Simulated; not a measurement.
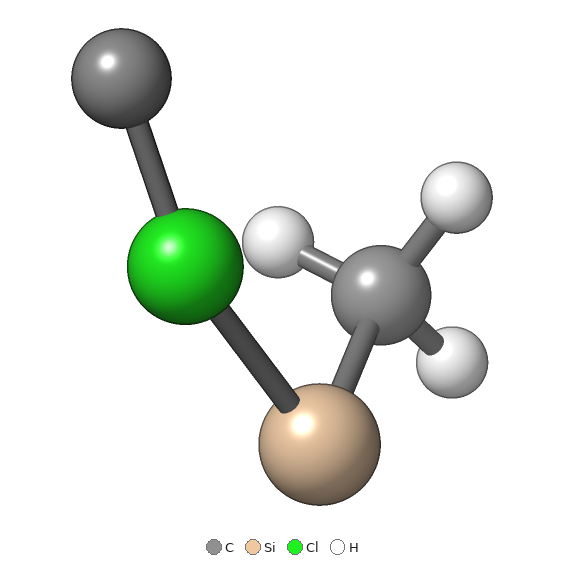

The geometry was computed by an optimisation with PBE0-D4/def2-TZVP. No frequency run is at hand to confirm it as a minimum. Level of theory: RKS PBE0-D4/def2-TZVPP.

**Estimate the dispersion correction.**

−13.8 kJ/mol.

**Give the HOMO energy (Kohn–Sham orbital) at this level.**

−5.18 eV.

**What is the HOMO–LUMO gap?**

1.85 eV.

A run of the PBE0-D4/def2-TZVPP calculation behind this (7 atoms in its input) took 15 s of wall time on 2 threads of Intel Xeon Platinum 8259CL. The host was shared, and the program was a development build.
